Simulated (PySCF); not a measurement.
**C$_{2}$O$_{2}$, SMILES `[C-]#[O+].[C-]#[O+]`: what the electrons do**

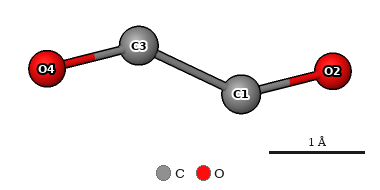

The molecule, with its atoms numbered as below.

Geometry (Å), atoms numbered from 1:

```
C1      -0.6318    0.2303    0.0000
O2      -1.7706   -0.0616    0.0000
C3       0.6318   -0.2303    0.0000
O4       1.7706    0.0616    0.0000
```

## 1. Bonding charge

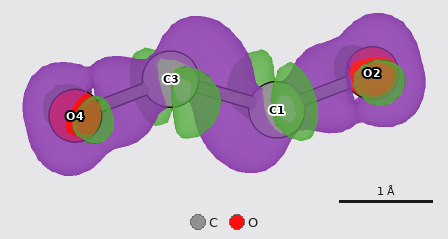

Deformation density (molecule less spherical, spin-averaged free atoms at the same positions), surfaces at ±0.15 e/Å³; purple: gain, green: loss.

Level of theory: PBE/cc-pVTZ (PySCF), at an unrelaxed start geometry of a pair search. This is a single-reference result, which may miss multireference character in this system.

Question: Describe the bonding that the map shows.

Answer: C1–O2 and C3–O4: +0.68 e/Å³ at the bond critical point (bond length 1.18 Å, Mayer order 2.2). C1–C3: +0.58 e/Å³ at the bond critical point (bond length 1.34 Å, Mayer order 1.3). In all, 1.0 electrons gather in the regions of gain relative to the promolecule.

Question: Where do the Hirshfeld charges lie?

Answer: The highest Hirshfeld charge is on C1 and C3 (+0.10 e), the lowest on O2 and O4 (−0.10 e).

## 2. Bond critical points

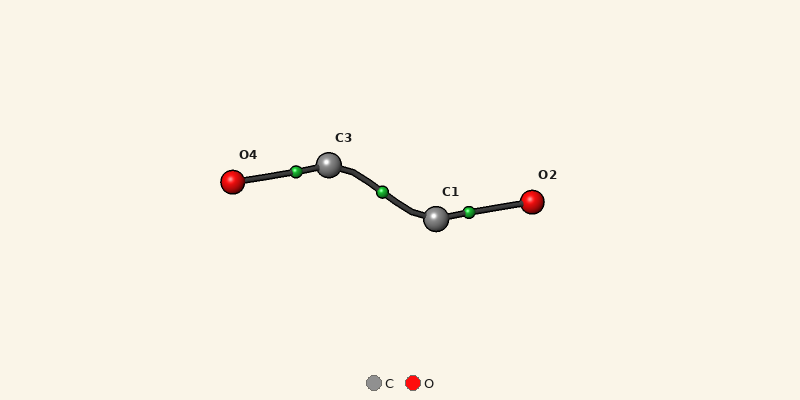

Molecular graph of the electron density (QTAIM): bond paths, bond critical points (green), ring points (magenta, if any); weak paths are dashed.

Question: How many critical points of each kind are there, and does the count close?

Answer: 4 nuclei, 3 bond, 0 ring and 0 cage critical points: 4 − 3 + 0 − 0 = 1, as the Poincaré–Hopf relation requires.

Question: Give the properties at the bond critical points.

Answer:
| bond | length (Å) | ρ (a.u.) | ∇²ρ (a.u.) | ε | H (a.u.) |
| --- | --- | --- | --- | --- | --- |
| C1–O2 (2 alike) | 1.176 | 0.443 | +0.13 | 0.00 | −0.782 |
| C1–C3 | 1.345 | 0.319 | −0.98 | 0.30 | −0.388 |

Question: What kind of interaction is C1–O2?

Answer: Polar or intermediate (positive Laplacian, negative energy density H): ρ = 0.443, ∇²ρ = +0.13, H = −0.782 a.u.

## 3. Local ionisation energy

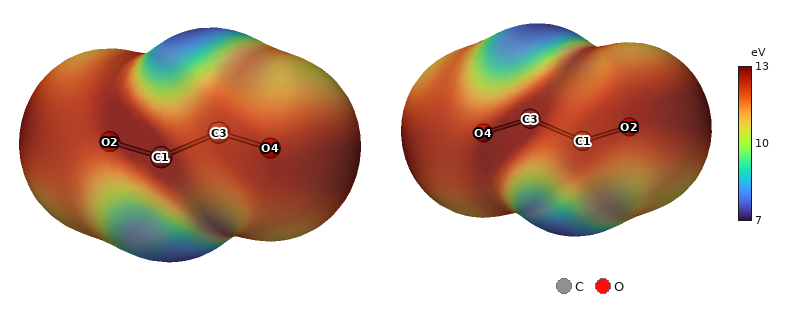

Average local ionisation energy on the surface of electron density 0.001 a.u. (back view left, front view right).

Question: Where are the most loosely bound electrons on this surface?

Answer: The lowest value is 7.4 eV, 2.0 Å from C1, and at like points elsewhere. Further minima include 10.5 eV, 1.8 Å from O4, and at like points elsewhere; 10.8 eV, 1.8 Å from O2, and at like points elsewhere. For comparison, the highest occupied orbital lies at −5.4 eV.

## 4. Excited states

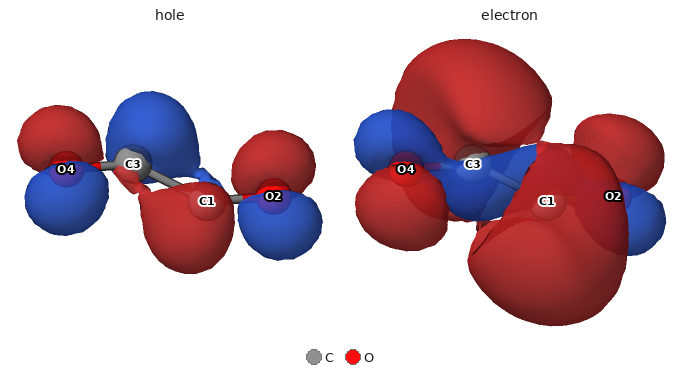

Leading natural transition orbital pair of S₃ (TDA singlet states); the surfaces enclose about 85 % of each orbital's density.

Computed with PySCF, PBE/def2-SVP, geometry: an unrelaxed start of a pair search. This is a single-reference result, which may miss multireference character in this system. Without diffuse functions Rydberg states are missing, so the states' numbers hold for this basis only.

Question: Give its energy, strength and character.

Answer: 5.79 eV (214 nm), f = 0.090, n → σ*; the leading pair carries 68 %; hole on O2 and O4 (32 % each) and C1 and C3 (18 % each), electron on C1 and C3 (33 % each) and O2 and O4 (17 % each) (shares are of the whole state, not of the leading pair alone); their centroids lie 0.0 Å apart. In canonical orbitals it is mainly HOMO → LUMO+1 (63 %). The HOMO–LUMO gap is 0.25 eV.

The PySCF runs shown took 6 s and 19 s on 1 thread of Arm Neoverse V2 (shared host).
